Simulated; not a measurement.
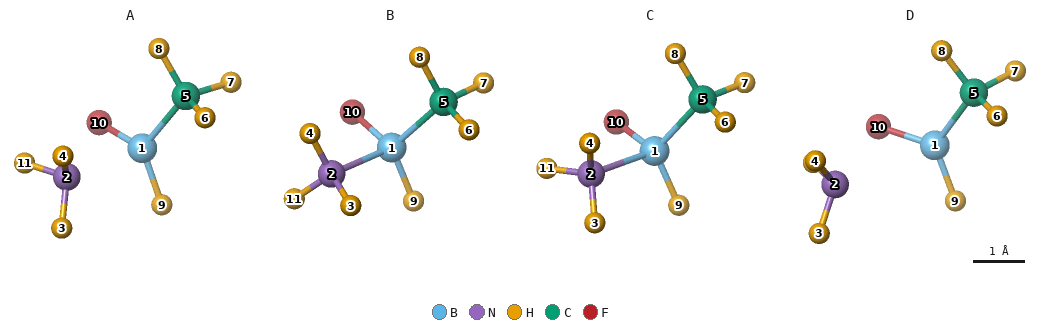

4 geometries from one relaxation of CH7BFN, in shuffled order. The picture is a ball-and-stick view, seen from a free direction.

The run was meant to prepare an end point of a later path (reaction) calculation, from a guessed geometry; whether the relaxed structure still is that end point isn't judged here.

These are results of RKS B3LYP-D4/6-31G* in the program, not measurements. (no spin polarisation; force threshold 0.03 eV/Å; at most 50 steps)

### Put them in the order of the run, from the start to the converged end.

D, A, C, B. They are steps 0, 3, 6, 15, at +13.4 kcal/mol, +5.84 kcal/mol, +1.17 kcal/mol relative to the last. The atom that moves furthest after the best rigid fit is H3 (1.19 Å). By element the largest moves are H 1.19 Å, N 0.56 Å, B 0.51 Å, C 0.33 Å, F 0.32 Å. Near-neighbour distances that change, for instance: B1–N2 2.740 → 1.708 Å, B1–F10 1.336 → 1.400 Å, B1–C5 1.565 → 1.604 Å, B1–H9 1.201 → 1.219 Å. New bonds form, among them: B1–N2 (2.74 → 1.71 Å). Among the angles between lasting bonds that change: C5–B1–H9 124.2° → 116.2°, C5–B1–F10 119.6° → 114.9°, H9–B1–F10 115.7° → 113.7°. Over 13 accepted moves (15 points after the start) the energy falls by 13.4 kcal/mol. The largest force component goes from 0.82 to 0.0084 eV/Å. The line search rejected the trial steps at points 8, 11 of the run, counted from 0.

Run time: the B3LYP-D4/6-31G* relaxation behind this (11 atoms in its input) took 52 s of wall time on one thread of Arm Neoverse V2, with a peak memory of 0.16 GiB. Launch command: `dft run input.yaml --threads 1 --pin off --max-ram 2048MiB --backend cpu --events-out ev --progress --plain --runs-dir out`. The host was shared with other jobs. The program was a development build.
